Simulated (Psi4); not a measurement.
**Run report: BClO, single-point calculation**

BClO (boron chloride oxide), computed with B2PLYP/STO-3G, RKS (Psi4 1.11).

The geometry comes from this level: GFN2-xTB.

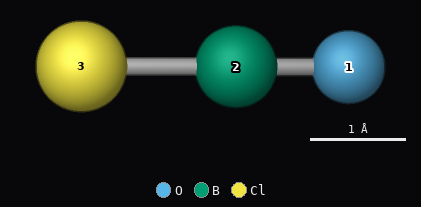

Figure 1. The structure as given in the input (ball-and-stick view, seen on its broad side; atoms are numbered from 1 in the order of the input). Bond lengths as drawn: B–Cl 1.64 Å and B–O 1.19 Å.

The input (input.inp)
```
memory 1600 mb

molecule system {
  0 1
  O      1.019560     0.606200     0.626990
  B      0.113080     0.066620     0.069470
  Cl    -1.132640    -0.672810    -0.696460
  symmetry c1
}

set {
  basis                STO-3G
  puream               true
  scf_type             df
  dft_radial_points    99
  dft_spherical_points 590
  num_frozen_docc      7
}

energy_value, wavefunction = energy("b2plyp", return_wfn=True)
```

Machine: 1 thread of Intel Xeon (Granite Rapids), 16 GiB of memory available, shared host.

Command:
```bash
psi4 -i input.inp -o input.out -n 1
```

Output
```
Psi4 1.11 release

   => Loading Basis Set <=

    Name: STO-3G
    Role: ORBITAL
    Keyword: BASIS

         ---------------------------------------------------------
                                   SCF
                              RKS Reference
                        1 Threads,   1525 MiB Core
         ---------------------------------------------------------

  ==> Geometry <==

    Molecular point group: c1
    Full point group: Cs

    Geometry (in Angstrom), charge = 0, multiplicity = 1:

       Center              X                  Y                   Z               Mass
    ------------   -----------------  -----------------  -----------------  -----------------
         O            1.612643100600     0.821565702076     0.000000000000    15.994914619570
         B            0.549785929334     0.279333509479     0.000000000000    11.009305360000
         CL          -0.910720468132    -0.463731003979    -0.000000000000    34.968852682000

  Running in c1 symmetry.

  Rotational constants: A = 3378878.71760  B =      0.18106  C =      0.18106 [cm^-1]
  Rotational constants: A = 101296235603.32954  B =   5428.17112  C =   5428.17083 [MHz]
  Nuclear repulsion =   70.603102143163071

  Charge       = 0
  Multiplicity = 1
  Electrons    = 30
  Nalpha       = 15
  Nbeta        = 15

  ==> Algorithm <==

  SCF Algorithm Type is DF.
  DIIS enabled.
  MOM disabled.
  Fractional occupation disabled.
  Guess Type is SAD.
  Energy threshold   = 1.00e-06
  Density threshold  = 1.00e-06
  Integral threshold = 1.00e-12

  ==> Primary Basis <==

  Basis Set: STO-3G
    Blend: STO-3G
    Number of shells: 11
    Number of basis functions: 19
    Number of Cartesian functions: 19
    Spherical Harmonics?: true
    Max angular momentum: 1

  ==> DFT Potential <==

   => LibXC <=

    Version 7.1.2

   => Composite Functional: B2PLYP <=

    B2PLYP Double Hybrid Exchange-Correlation Functional

    Deriv               =              1
    GGA                 =           TRUE
    Meta                =          FALSE

    Exchange Hybrid     =           TRUE
    MP2 Hybrid          =           TRUE

   => Exchange Functionals <=

    0.4700     XC_GGA_X_B88

   => Exact (HF) Exchange <=

    0.5300               HF

   => Correlation Functionals <=

    0.7300     XC_GGA_C_LYP

   => MP2 Correlation <=

    0.2700       MP2

   => LibXC Density Thresholds  <==

    XC_GGA_C_LYP:  1.00E-14
    XC_GGA_X_B88:  1.00E-15

   => Molecular Quadrature <=

    Radial Scheme          =       TREUTLER
    Pruning Scheme         =           NONE
    Nuclear Scheme         =       TREUTLER

    Blocking Scheme        =         OCTREE
    BS radius alpha        =              1
    Pruning alpha          =              1
    Radial Points          =             99
    Spherical Points       =            590
    Total Points           =         158436
    Total Blocks           =           1239
    Max Points             =            256
    Max Functions          =             18
    Weights Tolerance      =       1.00E-15

   => Loading Basis Set <=

    Name: (STO-3G AUX)
    Role: JKFIT
    Keyword: DF_BASIS_SCF

  ==> Integral Setup <==

  DFHelper Memory: AOs need 0.001 GiB; user supplied 1.048 GiB.
  SCF_SUBTYPE=INCORE selected. In-core MEM_DF algorithm will be used.
  Using in-core AOs.

  ==> MemDFJK: Density-Fitted J/K Matrices <==

    J tasked:                   Yes
    K tasked:                   Yes
    wK tasked:                   No
    Memory [MiB]:              1073
    Algorithm:                 Core
    Schwarz Cutoff:           1E-12
    Mask sparsity (%):       2.7701
    Fitting Condition:        1E-10

   => Auxiliary Basis Set <=

  Basis Set: (STO-3G AUX)
    Blend: DEF2-UNIVERSAL-JKFIT
    Number of shells: 88
    Number of basis functions: 280
    Number of Cartesian functions: 337
    Spherical Harmonics?: true
    Max angular momentum: 4

  Cached 100.0% of DFT collocation blocks in 0.069 [GiB].

  Minimum eigenvalue in the overlap matrix is 1.8785560394E-01.
  Reciprocal condition number of the overlap matrix is 1.0067098046E-01.
    Using symmetric orthogonalization.

  ==> Pre-Iterations <==

  SCF Guess: Superposition of Atomic Densities via on-the-fly atomic UHF (no occupation information).

   -------------------------
    Irrep   Nso     Nmo
   -------------------------
     A         19      19
   -------------------------
    Total      19      19
   -------------------------

  ==> Iterations <==

                           Total Energy        Delta E     RMS |[F,P]|

   @DF-RKS iter SAD:  -552.75853138212324   -5.52759e+02   0.00000e+00
   @DF-RKS iter   1:  -553.51109380194725   -7.52562e-01   2.31836e-02 ADIIS/DIIS
   @DF-RKS iter   2:  -553.28718647689868    2.23907e-01   4.41622e-02 ADIIS/DIIS
   @DF-RKS iter   3:  -553.64402241066330   -3.56836e-01   3.46921e-03 ADIIS/DIIS
   @DF-RKS iter   4:  -553.64650239259527   -2.47998e-03   4.76702e-04 ADIIS/DIIS
   @DF-RKS iter   5:  -553.64654946435655   -4.70718e-05   6.76811e-05 DIIS
   @DF-RKS iter   6:  -553.64655068727700   -1.22292e-06   6.24142e-06 DIIS
   @DF-RKS iter   7:  -553.64655070200865   -1.47317e-08   7.76211e-07 DIIS
  Energy and wave function converged.

  ==> Post-Iterations <==

   Electrons on quadrature grid:
      Ntotal   =   29.9999999055 ; deviation = -9.446e-08

    Orbital Energies [Eh]
    ---------------------

    Doubly Occupied:

       1A   -101.898295     2A    -19.530235     3A     -9.800287
       4A     -7.439182     5A     -7.428696     6A     -7.428696
       7A     -6.996300     8A     -1.105628     9A     -0.945545
      10A     -0.507949    11A     -0.427286    12A     -0.427286
      13A     -0.415806    14A     -0.331002    15A     -0.331002

    Virtual:

      16A      0.223675    17A      0.223676    18A      0.272600
      19A      0.938276

    Final Occupation by Irrep:
              A
    DOCC [    15 ]
    NA   [    15 ]
    NB   [    15 ]

  @DF-RKS Final Energy:  -553.64655070200865

   => Energetics <=

    Nuclear Repulsion Energy =             70.6031021431630705
    One-Electron Energy =                -904.5539822572354751
    Two-Electron Energy =                 299.7891517530556484
    DFT Exchange-Correlation Energy =     -19.4848223409918830
    Empirical Dispersion Energy =           0.0000000000000000
    VV10 Nonlocal Energy =                  0.0000000000000000
    Total Energy =                       -553.6465507020086534

Computation Completed

Properties will be evaluated at   0.000000,   0.000000,   0.000000 [a0]

Properties computed using the SCF density matrix

 Multipole Moments:

 ------------------------------------------------------------------------------------
     Multipole            Electronic (a.u.)      Nuclear  (a.u.)        Total (a.u.)
 ------------------------------------------------------------------------------------

 L = 1.  Multiply by 2.5417464519 to convert [e a0] to [Debye]
 Dipole X            :         -0.4788653            0.3171461           -0.1617192
 Dipole Y            :         -0.2453118            0.1620744           -0.0832373
 Dipole Z            :          0.0000000            0.0000000            0.0000000
 Magnitude           :                                                    0.1818833

 ------------------------------------------------------------------------------------

	total time  =          1 seconds =       0.02 minutes

   => Loading Basis Set <=

    Name: (STO-3G AUX)
    Role: RIFIT
    Keyword: DF_BASIS_MP2

	 --------------------------------------------------------
	                          DF-MP2
	      2nd-Order Density-Fitted Moller-Plesset Theory
	              RMP2 Wavefunction,   1 Threads

	 --------------------------------------------------------

   => Auxiliary Basis Set <=

  Basis Set: (STO-3G AUX)
    Blend: DEF2-SVP-RI
    Number of shells: 52
    Number of basis functions: 158
    Number of Cartesian functions: 183
    Spherical Harmonics?: true
    Max angular momentum: 3

	 --------------------------------------------------------
	                 NBF =    19, NAUX =   158
	 --------------------------------------------------------
	   CLASS    FOCC     OCC    AOCC    AVIR     VIR    FVIR
	   PAIRS       7      15       8       4       4       0
	 --------------------------------------------------------

	-----------------------------------------------------------
	 ==================> DF-MP2 Energies <====================
	-----------------------------------------------------------
	 Reference Energy          =    -553.6465507020086534 [Eh]
	 Singles Energy            =      -0.0000000000000000 [Eh]
	 Same-Spin Energy          =      -0.0445836164333213 [Eh]
	 Opposite-Spin Energy      =      -0.1307378675952548 [Eh]
	 Correlation Energy        =      -0.1753214840285762 [Eh]
	 Total Energy              =    -553.8218721860372398 [Eh]
	-----------------------------------------------------------
	 ================> DF-SCS-MP2 Energies <==================
	-----------------------------------------------------------
	 SCS Same-Spin Scale       =       0.3333333333333333 [-]
	 SCS Opposite-Spin Scale   =       1.2000000000000000 [-]
	 SCS Same-Spin Energy      =      -0.0148612054777738 [Eh]
	 SCS Opposite-Spin Energy  =      -0.1568854411143058 [Eh]
	 SCS Correlation Energy    =      -0.1717466465920796 [Eh]
	 SCS Total Energy          =    -553.8182973486007086 [Eh]
	-----------------------------------------------------------

    B2PLYP Energy Summary
    ---------------------
    DFT Reference Energy                  =  -553.6465507020086534
    Scaled MP2 Correlation                =    -0.0473368006877156
    @Final double-hybrid DFT total energy =  -553.6938875026963842

	total time  =          0 seconds =       0.00 minutes

    Psi4 run time: 0:00:01.12
```

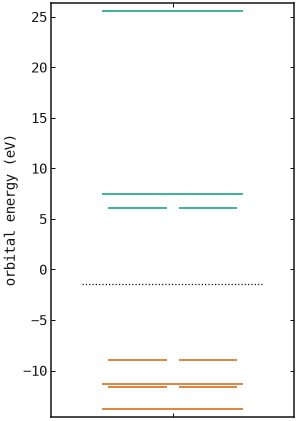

Figure 2. Orbital energies near the frontier; the dotted line parts filled from empty levels, and levels within 0.02 eV of each other stand side by side. Highest filled −9.01 eV, lowest empty 6.09 eV, 15.10 eV apart.

Summary

| quantity | value |
| --- | --- |
| outcome | converged |
| total energy | −553.693888 hartree |
| SCF energy | −553.646551 hartree |
| basis functions | 19 |
| HOMO | −9.01 eV |
| LUMO | 6.09 eV |
| wall time | 1.9 s |
| peak memory | 0.28 GiB |
